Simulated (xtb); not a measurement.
C$_{2}$H$_{3}$FNSn: geometry relaxation (part 1 of 4)

System: C$_{2}$H$_{3}$FNSn, multiplicity 2.
Method: GFN1-xTB (xtb 6.7.1).

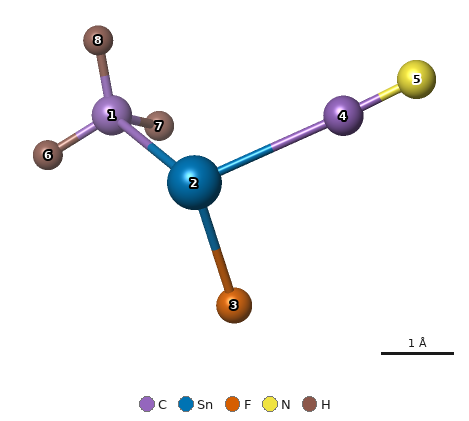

Figure 1. The input geometry (ball-and-stick view, seen at a tilt; atoms are numbered from 1 in the order of the input). Sticks mark near contacts. Bond lengths as drawn: C–H 1.06 to 1.09 Å, C–N 1.14 Å, C–Sn 2.28 to 2.36 Å and F–Sn 2.04 Å.

Input file (in.coord)
```
$coord angs
    -0.9011260    -0.7867180     0.8759830  C
     0.6730310     0.9263560     0.4723480  Sn
     2.3127430    -0.2804210     0.4623220  F
     0.6824660     1.4552890    -1.7505270  C
     0.6443660     1.7339800    -2.8589430  N
    -0.7709080    -1.0902780     1.8829240  H
    -0.6248200    -1.5884530     0.1942440  H
    -1.8997530    -0.4430790     0.6814220  H
$end
```

File input.inp
```
$hess
   step=0.002
$end
```

Machine: 1 thread of Intel Xeon (Granite Rapids), 176 GiB of memory available, shared host.

Run as:
```bash
xtb in.coord --chrg 0 --uhf 1 --input input.inp --gfn1 --ohess > in.out
```

Output
```
* xtb version 6.7.1
   ID    Z sym.   atoms
    1    6 C      1, 4
    2   50 Sn     2
    3    9 F      3
    4    7 N      5
    5    1 H      6-8

           -------------------------------------------------
          |                Calculation Setup                |
           -------------------------------------------------

          program call               : xtb in.coord --chrg 0 --uhf 1 --input input.inp --gfn1 --ohess
          coordinate file            : in.coord
          omp threads                :                     1

########################################################################
[WARNING] Please study the warnings concerning your input carefully
-1- prog_main_parseArguments: The use of '--gfn1' is discouraged, please use '--gfn 1' next time
########################################################################

           -------------------------------------------------
          |                 G F N 1 - x T B                 |
           -------------------------------------------------

      * Hamiltonian:
        H0-scaling (s, p, d)           1.850000    2.250000    2.000000
        zeta-weighting                 0.000000
      * Dispersion:
        s8                             2.400000
        a1                             0.630000
        a2                             5.000000
        s9                             0.000000
      * Repulsion:
        kExp                           1.500000
        rExp                           1.000000
      * Coulomb:
        alpha                          2.000000
        third order                    atomic
        anisotropic                    false
      * Halogen bond correction:
        rad-scale                      1.300000
        damping                        0.440000

          ...................................................
          :                      SETUP                      :
          :.................................................:
          :  # basis functions                  32          :
          :  # atomic orbitals                  31          :
          :  # shells                           17          :
          :  # electrons                        27          :
          :  # halogen bonds                     0          :
          :  max. iterations                   250          :
          :  Hamiltonian                  GFN1-xTB          :
          :  restarted?                      false          :
          :  GBSA solvation                  false          :
          :  PC potential                    false          :
          :  electronic temp.          300.0000000     K    :
          :  accuracy                    1.0000000          :
          :  -> integral cutoff          0.2500000E+02      :
          :  -> integral neglect         0.1000000E-07      :
          :  -> SCF convergence          0.1000000E-05 Eh   :
          :  -> wf. convergence          0.2000000E-04 e    :
          :  Broyden damping             0.4000000          :
          :  net charge                          0          :
          :  unpaired electrons                  1          :
          ...................................................

 iter      E             dE          RMSdq      gap      omega  full diag
   1    -16.6541778 -0.166542E+02  0.717E+00    3.56       0.0  T
   2    -16.7156438 -0.614660E-01  0.436E+00    3.10       1.0  T
   3    -16.7113362  0.430760E-02  0.317E+00    4.13       1.0  T
   4    -16.7534186 -0.420823E-01  0.307E-01    3.90       1.0  T
   5    -16.7533015  0.117092E-03  0.234E-01    3.98       1.0  T
   6    -16.7539267 -0.625240E-03  0.791E-02    3.94       1.0  T
   7    -16.7539351 -0.834601E-05  0.216E-02    3.93       1.6  T
   8    -16.7539378 -0.269678E-05  0.615E-03    3.94       5.7  T
   9    -16.7539379 -0.973644E-07  0.417E-04    3.94      84.8  T
  10    -16.7539379 -0.196440E-08  0.153E-04    3.94     231.2  T
  11    -16.7539379 -0.269036E-09  0.289E-05    3.94    1223.7  T

   *** convergence criteria satisfied after 11 iterations ***

         #    Occupation            Energy/Eh            Energy/eV
      -------------------------------------------------------------
         1        2.0000           -0.9708343             -26.4177
       ...           ...                  ...                  ...
         8        2.0000           -0.5058290             -13.7643
         9        2.0000           -0.5052522             -13.7486
        10        2.0000           -0.4937616             -13.4359
        11        2.0000           -0.4931876             -13.4203
        12        2.0000           -0.4902529             -13.3405
        13        2.0000           -0.4584975             -12.4764
        14        1.0000           -0.4168791             -11.3439 (HOMO)
        15                         -0.2721960              -7.4068 (LUMO)
        16                         -0.2644193              -7.1952
        17                         -0.2099347              -5.7126
        18                         -0.2048228              -5.5735
        19                         -0.1732192              -4.7135
       ...                                ...                  ...
        31                          1.1766920              32.0194
      -------------------------------------------------------------
                  HL-Gap            0.1446831 Eh            3.9370 eV
             Fermi-level           -0.3911130 Eh          -10.6427 eV

 SCC (total)                   0 d,  0 h,  0 min,  0.004 sec
 SCC setup                      ...        0 min,  0.000 sec (  1.071%)
 Dispersion                     ...        0 min,  0.000 sec (  0.500%)
 classical contributions        ...        0 min,  0.000 sec (  0.207%)
 integral evaluation            ...        0 min,  0.001 sec ( 25.876%)
 iterations                     ...        0 min,  0.001 sec ( 29.601%)
 molecular gradient             ...        0 min,  0.002 sec ( 41.295%)
 printout                       ...        0 min,  0.000 sec (  1.347%)

         :::::::::::::::::::::::::::::::::::::::::::::::::::::
         ::                     SUMMARY                     ::
         :::::::::::::::::::::::::::::::::::::::::::::::::::::
         :: total energy             -16.596227944567 Eh    ::
         :: gradient norm              0.044253478945 Eh/a0 ::
         :: HOMO-LUMO gap              3.937027559196 eV    ::
         ::.................................................::
         :: SCC energy               -16.753937859643 Eh    ::
         :: -> electrostatic           0.046167953963 Eh    ::
         :: repulsion energy           0.160107763853 Eh    ::
         :: dispersion energy         -0.002397848777 Eh    ::
         :: halogen bond corr.         0.000000000000 Eh    ::
         :: add. restraining           0.000000000000 Eh    ::
         :: total charge              -0.000000000000 e     ::
         :::::::::::::::::::::::::::::::::::::::::::::::::::::

      -----------------------------------------------------------
     |                   =====================                   |
     |                        A N C O P T                        |
     |                   =====================                   |
     |               Approximate Normal Coordinate               |
     |                Rational Function Optimizer                |
      -----------------------------------------------------------
      -----------------------------------------------------------
     |                   =====================                   |
     |                        A N C O P T                        |
     |                   =====================                   |
     |               Approximate Normal Coordinate               |
     |                Rational Function Optimizer                |
      -----------------------------------------------------------

          ...................................................
          :                      SETUP                      :
          :.................................................:
          :   optimization level            normal          :
          :   max. optcycles                   200          :
          :   ANC micro-cycles                  20          :
          :   degrees of freedom                18          :
          :.................................................:
          :   RF solver                   davidson          :
          :   write xtbopt.log                true          :
          :   linear?                        false          :
          :   energy convergence         0.5000000E-05 Eh   :
          :   grad. convergence          0.1000000E-02 Eh/α :
          :   maxmium RF displ.          1.0000000          :
          :   Hlow (freq-cutoff)         0.1000000E-01      :
          :   Hmax (freq-cutoff)         5.0000000          :
          :   S6 in model hess.         20.0000000          :
          ...................................................

generating ANC from exact Hessian ...
Using Lindh-Hessian (1995)
 Shifting diagonal of input Hessian by    1.0245738387270222E-002
 Lowest  eigenvalues of input Hessian
    0.000000    0.010000    0.000000    0.000000    0.000000    0.000000
    0.000000    0.010512    0.011333    0.011451    0.011813    0.015463
    0.016394    0.042219    0.047704    0.097621    0.140863    0.146863
 Highest eigenvalues
    0.157169    0.337373    0.616336    1.123476    1.178761    2.212145

........................................................................
.............................. CYCLE    1 ..............................
........................................................................

 iter      E             dE          RMSdq      gap      omega  full diag
   1    -16.7539379 -0.167539E+02  0.824E-06    3.94       0.0  T
   2    -16.7539379 -0.323297E-12  0.576E-06    3.94    6140.0  T
   3    -16.7539379 -0.220268E-12  0.223E-06    3.94   15839.3  T
     SCC iter.                  ...        0 min,  0.000 sec
     gradient                   ...        0 min,  0.002 sec
 * total energy  :   -16.5962279 Eh     change       -0.1172396E-10 Eh
   gradient norm :     0.0442528 Eh/α   predicted     0.0000000E+00 (-100.00%)
   displ. norm   :     0.2886350 α      lambda       -0.5463593E-02
   maximum displ.:     0.1494426 α      in ANC's #9, #8, #5, ...

........................................................................
.............................. CYCLE    2 ..............................
........................................................................

 iter      E             dE          RMSdq      gap      omega  full diag
   1    -16.7499342 -0.167499E+02  0.218E-01    3.73       0.0  T
   2    -16.7500460 -0.111829E-03  0.875E-02    3.74       1.0  T
   3    -16.7500491 -0.307612E-05  0.420E-02    3.74       1.0  T
   4    -16.7500518 -0.271085E-05  0.222E-02    3.74       1.6  T
   5    -16.7500531 -0.131433E-05  0.312E-03    3.74      11.3  T
   6    -16.7500531 -0.247202E-07  0.640E-04    3.74      55.2  T
   7    -16.7500531 -0.522039E-08  0.225E-04    3.74     156.8  T
   8    -16.7500531 -0.255721E-09  0.296E-05    3.74    1195.3  T
   9    -16.7500531 -0.603961E-12  0.561E-06    3.74    6306.8  T
     SCC iter.                  ...        0 min,  0.001 sec
     gradient                   ...        0 min,  0.002 sec
 * total energy  :   -16.5991338 Eh     change       -0.2905829E-02 Eh
   gradient norm :     0.0149067 Eh/α   predicted    -0.2959388E-02 (   1.84%)
   displ. norm   :     0.2965959 α      lambda       -0.1552689E-02
   maximum displ.:     0.1648555 α      in ANC's #4, #5, #2, ...

........................................................................
.............................. CYCLE    3 ..............................
........................................................................

 iter      E             dE          RMSdq      gap      omega  full diag
   1    -16.7444266 -0.167444E+02  0.110E-01    3.93       0.0  T
   2    -16.7444772 -0.506518E-04  0.877E-02    3.98       1.0  T
   3    -16.7445859 -0.108662E-03  0.293E-02    3.96       1.2  T
   4    -16.7445874 -0.148440E-05  0.130E-02    3.96       2.7  T
   5    -16.7445874 -0.905575E-07  0.415E-03    3.96       8.5  T
   6    -16.7445876 -0.109369E-06  0.122E-03    3.96      29.0  T
   7    -16.7445876 -0.336498E-08  0.307E-04    3.96     115.0  T
   8    -16.7445876 -0.501011E-09  0.176E-05    3.96    2006.1  T
   9    -16.7445876 -0.367351E-11  0.176E-06    3.96   20118.1  T
     SCC iter.                  ...        0 min,  0.001 sec
     gradient                   ...        0 min,  0.002 sec
 * total energy  :   -16.5990196 Eh     change        0.1141402E-03 Eh
   gradient norm :     0.0291674 Eh/α   predicted    -0.8446368E-03 (-840.00%)
   displ. norm   :     0.2377172 α      lambda       -0.1951400E-02
   maximum displ.:     0.1900492 α      in ANC's #1, #2, #6, ...

........................................................................
.............................. CYCLE    4 ..............................
........................................................................

 iter      E             dE          RMSdq      gap      omega  full diag
   1    -16.7550164 -0.167550E+02  0.103E-01    3.90       0.0  T
   2    -16.7550631 -0.467943E-04  0.944E-02    3.85       1.0  T
   3    -16.7551600 -0.969025E-04  0.260E-02    3.88       1.4  T
   4    -16.7551601 -0.457893E-07  0.932E-03    3.88       3.8  T
   5    -16.7551601 -0.330441E-07  0.394E-03    3.88       9.0  T
   6    -16.7551602 -0.645735E-07  0.437E-04    3.88      80.9  T
   7    -16.7551602 -0.104975E-08  0.111E-04    3.88     317.7  T
   8    -16.7551602 -0.450306E-10  0.755E-06    3.88    4681.7  T
     SCC iter.                  ...        0 min,  0.001 sec
     gradient                   ...        0 min,  0.002 sec
 * total energy  :   -16.5996407 Eh     change       -0.6210952E-03 Eh
   gradient norm :     0.0187644 Eh/α   predicted    -0.1030835E-02 (  65.97%)
   displ. norm   :     0.1078590 α      lambda       -0.4384289E-03
   maximum displ.:     0.0631094 α      in ANC's #6, #1, #7, ...

........................................................................
.............................. CYCLE    5 ..............................
........................................................................
```

The xtb run behind this (8 atoms in its input) took 0.26 s of wall time on one thread of Intel Xeon 6975P-C (Granite Rapids). The machine was shared with other jobs.
